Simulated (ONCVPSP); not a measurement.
**An ONCV potential for boron, from input to tests**

Task: generate the file, and judge it by its errors in other configurations, its logarithmic derivatives, its ghosts and its cutoff.

The numbers are computed with ONCVPSP 4.0.1.1 (patched build) (PBEsol, scalar-relativistic, spin-unpolarised reference atom).

## Step 1: Starting point

The settings as typed:

* element: boron (B, Z = 5)
* type: optimised norm-conserving Vanderbilt (ONCV)
* frozen core: none
* valence charge: 5
* reference configuration: 1s2 2s2 2p1
* partial waves: 1s+2s: rc 0.60 bohr, ncon 5, nbas 8, qcut 15.9 1/bohr, 2 projectors; 2p: rc 3.10 bohr, ncon 5, nbas 8, qcut 4.5 1/bohr, 2 projectors, debl 3.6 Ha; d scattering state at 0.07 Ha: rc 3.20 bohr, ncon 4, nbas 9, qcut 2.9 1/bohr, 1 projector
* local potential: polynomial inside 0.50 bohr (lpopt 5, dvloc0 1 Ha)
* core correction: not asked for

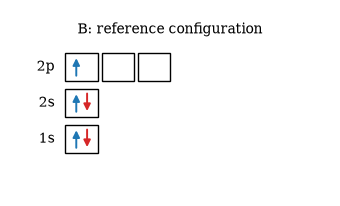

The outer shells as boxes. The arrows follow Hund's rule for the drawing; the calculation itself is spin-unpolarised.

## Step 2: Generating the potential

File B.dat:

```
# ATOM AND REFERENCE CONFIGURATION
# atsym  z   nc   nv     iexc    psfile
  B 5.00    0    3  -116133      upf
#
#   n    l    f
    1    0    2.00
    2    0    2.00
    2    1    1.00
#
# PSEUDOPOTENTIAL AND OPTIMIZATION
# lmax
    2
#
#   l,   rc,      ep,       ncon, nbas, qcut
    0    0.60    0.00    5    8   15.90
    1    3.10    0.00    5    8    4.50
    2    3.20    0.07    4    9    2.90
#
# LOCAL POTENTIAL
# lloc, lpopt,  rc(5),   dvloc0
    4    5    0.50    1.00
#
# VANDERBILT-KLEINMAN-BYLANDER PROJECTORs
# l, nproj, debl
    0    2    2.10
    1    2    3.60
    2    1    1.60
#
# MODEL CORE CHARGE
# icmod, fcfact, rcfact
    0    0.00    0.00
#
# LOG DERIVATIVE ANALYSIS
# epsh1, epsh2, depsh
   -8.00    5.00    0.04
#
# OUTPUT GRID
# rlmax, drl
    6.00    0.01
#
# TEST CONFIGURATIONS
# ncnf
    4
# nvcnf
#   n    l    f
    3
    1    0    2.00
    2    0    2.00
    2    1    0.00
#
    3
    1    0    2.00
    2    0    1.00
    2    1    0.00
#
    3
    1    0    2.00
    2    0    0.00
    2    1    0.00
#
    3
    1    0    2.00
    2    0    0.00
    2    1    3.00
#
```

Launch:

```
$ oncvpsp.x < B.dat > B.out
```

The output, B.out (without the consistency checks and plot data):

```text
ONCVPSP  (Optimized Norm-Conservinng Vanderbilt PSeudopotential)
scalar-relativistic version 4.0.1.1, modified

#   n    l    f        energy (Ha)
    1    0    2.00    -6.5983106E+00
    2    0    2.00    -3.4401757E-01
    2    1    1.00    -1.3065645E-01

Reference configufation results
  iterations    23
  all-electron total energy (Ha)   -2.44697267D+01

Begin loop to  construct optimized pseudo wave functions
and semi-local pseudopoentials for all angular momenta

Calculating optimized projector #   1

 for l=   0

    Fraction of norm inside rc  0.905289
    Optimizing pswf for qcut=  15.90 a_B^-1,  ecut= 126.48 Ha
    Residual kinetic energy error=  4.54D-03 Ha

    Energy error per electron        Cutoff
         Ha          eV             Ha
         0.01000     0.27211      114.53
         0.00100     0.02721      332.13
         0.00010     0.00272      448.55
         0.00001     0.00027      507.00

Calculating optimized projector #   2

 for l=   0

    Fraction of norm inside rc  0.023644
    Optimizing pswf for qcut=  15.90 a_B^-1,  ecut= 126.48 Ha
    Residual kinetic energy error=  5.21D-04 Ha

    Energy error per electron        Cutoff
         Ha          eV             Ha
         0.01000     0.27211       80.52
         0.00100     0.02721      116.94
         0.00010     0.00272      208.52
         0.00001     0.00027      441.39

   Wellstate for l =  1  n =  6
     eigenvalue =   3.4693
     asymptotic potential =   3.9693
     half-point radius =  4.9698

Calculating optimized projector #   1

 for l=   1

    Fraction of norm inside rc  0.784703
    Optimizing pswf for qcut=   4.50 a_B^-1,  ecut=  10.14 Ha
    Residual kinetic energy error=  3.83D-06 Ha

    Energy error per electron        Cutoff
         Ha          eV             Ha
         0.01000     0.27211        4.87
         0.00100     0.02721        6.77
         0.00010     0.00272        8.33
         0.00001     0.00027        9.59

Calculating optimized projector #   2

 for l=   1

    Fraction of norm inside rc  0.249849
    Optimizing pswf for qcut=   4.50 a_B^-1,  ecut=  10.14 Ha
    Residual kinetic energy error=  3.30D-03 Ha

    Energy error per electron        Cutoff
         Ha          eV             Ha
         0.01000     0.27211        8.86
         0.00100     0.02721       14.83
         0.00010     0.00272       24.96
         0.00001     0.00027       28.40

   Wellstate for l =  2  n =  3
     eigenvalue =   0.0700
     asymptotic potential =   0.5700
     half-point radius = 20.9996

Calculating optimized projector #   1

 for l=   2

    Fraction of norm inside rc  0.014401
    Optimizing pswf for qcut=   2.91 a_B^-1,  ecut=   4.22 Ha
    Residual kinetic energy error=  1.45D-06 Ha

    Energy error per electron        Cutoff
         Ha          eV             Ha
         0.01000     0.27211        0.24
         0.00100     0.02721        0.75
         0.00010     0.00272        1.91
         0.00001     0.00027        3.18

Construct Vanderbilt / Kleinmman-Bylander projectors

B matrix Hermiticity error, ll=   0
   1   2    4.5422E-04

  Orthonormal projector coefficients -2.0249E+01 -7.4816E+00

B matrix Hermiticity error, ll=   1
   1   2   -3.0994E-05

  Orthonormal projector coefficients  2.3580E+01 -5.8251E-01

Pseudoatom total energy  -24.138786

Diagnostic tests using Vanderbilt-Kleinman-Bylander pseudopotentials
  1 or more projectors used as specified by nproj input data

   l    rcore       rmatch      e in        delta e   norm test  slope test

   0   0.6031116   0.6214234  -6.5983106  -0.0000116   1.0001799   1.0001722
   0   0.6031116   0.6214234  -0.3440176   0.0000149   1.0000748   1.0000702

   1   3.1063074   3.2006216  -0.1306564  -0.0000002   0.9999997   1.0000023
   1   3.1063074   3.2006216   3.4693436   0.0000243   1.0000189   1.0000189

   2   3.2006216   3.2977994   0.0700000   0.0000005   1.0000005   1.0000005

 Testing for bound ghosts
   n   l    E NL Schr. Eq   E Basis Diag.   E Cutoff

   1   0       -6.598322       -6.597535    722.18
   2   0       -0.344003        0.963695    722.18

   2   1       -0.130657       -0.130350     31.35

 Testing for highly-localized positive-energy ghosts
       l    <radius>/rc     E Basis Diag.   E Cutoff

       1        0.350574       35.078704     31.35  WARNING - GHOST(+)

       2        0.360619        0.120590     33.30  WARNING - GHOST(+)

Test configuration 0

   n   l     f        eae           eps        diff
   1   0  2.0000   -6.59831055   -6.59832217   -1.16D-05
   2   0  2.0000   -0.34401757   -0.34400266    1.49D-05
   2   1  1.0000   -0.13065645   -0.13065661   -1.61D-07

    Total energies and differences
      AE_ref= -2.44697267D+01  AE_tst= -2.44697267D+01  dif=  0.00D+00
      PS_ref= -2.41387862D+01  PS_tst= -2.41387862D+01  dif=  3.55D-15
      PSP excitation error= -3.55D-15

Test configuration 1

   n   l     f        eae           eps        diff
   1   0  2.0000   -7.07542929   -7.04967340    2.58D-02
   2   0  2.0000   -0.71213256   -0.70796661    4.17D-03

    Total energies and differences
      AE_ref= -2.44697267D+01  AE_tst= -2.41706085D+01  dif=  2.99D-01
      PS_ref= -2.41387862D+01  PS_tst= -2.38420372D+01  dif=  2.97D-01
      PSP excitation error=  2.37D-03

Test configuration 2

   n   l     f        eae           eps        diff
   1   0  2.0000   -7.71810875   -7.68670044    3.14D-02
   2   0  1.0000   -1.14948505   -1.14333372    6.15D-03

    Total energies and differences
      AE_ref= -2.44697267D+01  AE_tst= -2.32422603D+01  dif=  1.23D+00
      PS_ref= -2.41387862D+01  PS_tst= -2.29188426D+01  dif=  1.22D+00
      PSP excitation error=  7.52D-03

Test configuration 3

psatom: WARNING lschvkbb convergence error n,l,iter=   2   1   4
ea(ii),et,emin,emax -1.422602E-01 -1.564862E-01 -1.564862E-01 -1.564862E-01
run_config: WARNING for fully non-local PS atom, stg. 1
 WARNING no output for configuration 4

Test configuration 4

   n   l     f        eae           eps        diff
   1   0  2.0000   -6.67748494   -6.72726682   -4.98D-02
   2   1  3.0000   -0.16202071   -0.16417065   -2.15D-03

    Total energies and differences
      AE_ref= -2.44697267D+01  AE_tst= -2.40413633D+01  dif=  4.28D-01
      PS_ref= -2.41387862D+01  PS_tst= -2.37070431D+01  dif=  4.32D-01
      PSP excitation error= -3.38D-03
```

Run time: 4.2 s. Hardware: 1 thread of Intel Xeon Platinum 8259CL at 2.50GHz, shared host.

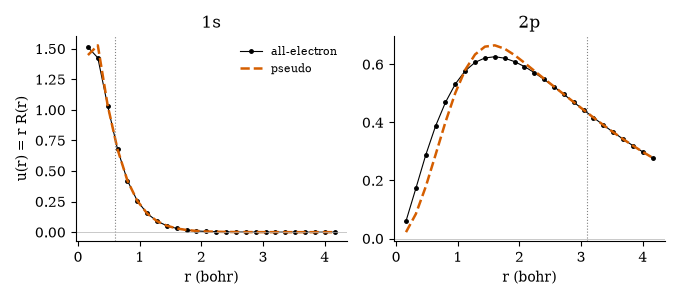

All-electron and pseudo partial waves (1s, 2p), with the matching radii dotted. The curves join 26 sampled radii.

## Step 3: The configuration tests of the same run

1 test gave no usable energy difference (1s2 2s0 2p0).

Excitation and ionisation energies from 1s2 2s2 2p1, with the error of the potential.

| valence configuration | charge | ΔE all-electron (eV) | error AE − PS (meV) |
| --- | --- | --- | --- |
| 1s2 2s2 2p0 | +1 | 8.139 | +64 |
| 1s2 2s1 2p0 | +2 | 33.401 | +205 |
| 1s2 2s0 2p3 | 0 | 11.656 | -92 |

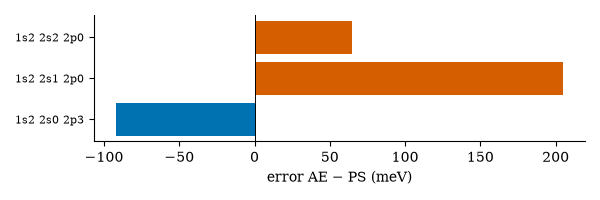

Error of the potential in each test configuration.

## Step 4: Logarithmic derivatives

Taken from the files of the generation run. The phase is arctan(r·R′/R) of the radial function R, unwrapped, with energies in Ha. A pole is an energy at which the radial function vanishes at the test radius. The pseudo phase is shifted by a multiple of π to meet the all-electron one at the reference energy. Levels narrower than the energy grid can be missing from the poles. The last column is the largest difference on the grid between −0.5 and +0.5 Ha.

| channel | radius (bohr) | reference (Ha) | poles AE | poles PS | window around the reference with phases within 0.05 rad (Ha) | largest difference near zero (rad) |
| --- | --- | --- | --- | --- | --- | --- |
| s | 0.61 | -0.34 | -4.43 | -4.43 | the whole range | 0.000 |
| p | 3.14 | -0.13 | 0.03, 1.60, 4.25 | 0.03, 1.75, 4.35 | below 0.3 | 0.039 |
| d | 3.24 | 0.07 | 0.98, 3.01 | 1.04, 5.00 | below 1.2 | 0.003 |

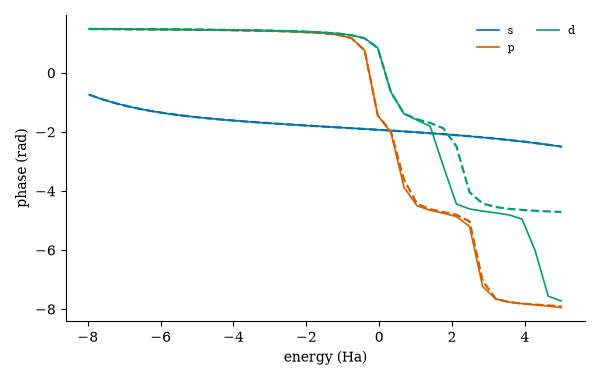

All-electron (solid) and pseudo (dashed) phases against energy.

## Step 5: Plane-wave cutoff and ghosts

Read off the output, the cutoffs (Ha) at which the residual kinetic energy of the hardest occupied pseudo-wave falls to 1 and 0.1 mHa per electron: 332 Ha and 449 Ha.

The program's own ghost test: no bound ghost flagged; GHOST(+) flagged for p at 954.5 eV, d at 3.3 eV.

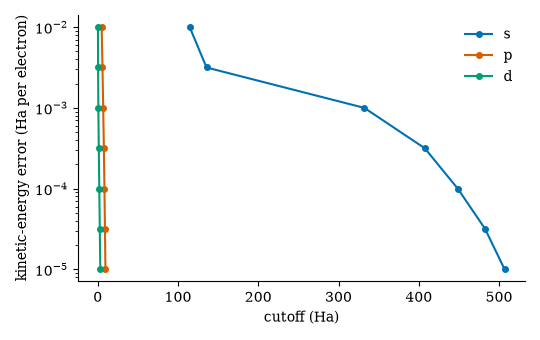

Convergence profile of the first projector's wave in each channel.

## Step 6: What came out

| quantity | value |
| --- | --- |
| cutoffs for 1 and 0.1 mHa per electron, occupied waves | 332 Ha and 449 Ha |
| bound ghosts | none found |
| GHOST(+) flags | d at 3 eV (1 near or above the test basis's cutoff) |
| largest test error (AE − PS) | +205 meV, for 1s2 2s1 2p0 (1 test unsolved) |
| largest phase difference near zero energy, channels read | 0.039 rad |

In words: By total energies transferability is poor: the largest error is 205 meV on 33.4 eV, for 1s2 2s1 2p0. Of the tests 1 gave no usable energy difference, which is a warning in itself. The potential is very hard: the looser tolerance needs 332 Ha. At the looser tolerance the 1s wave is the slowest; 2s needs 117 Ha. The program's ghost test flags no bound state. Near zero energy the largest phase difference among the channels read is 0.04 rad, in the p channel. The program also flags highly localised states, GHOST(+) (d).
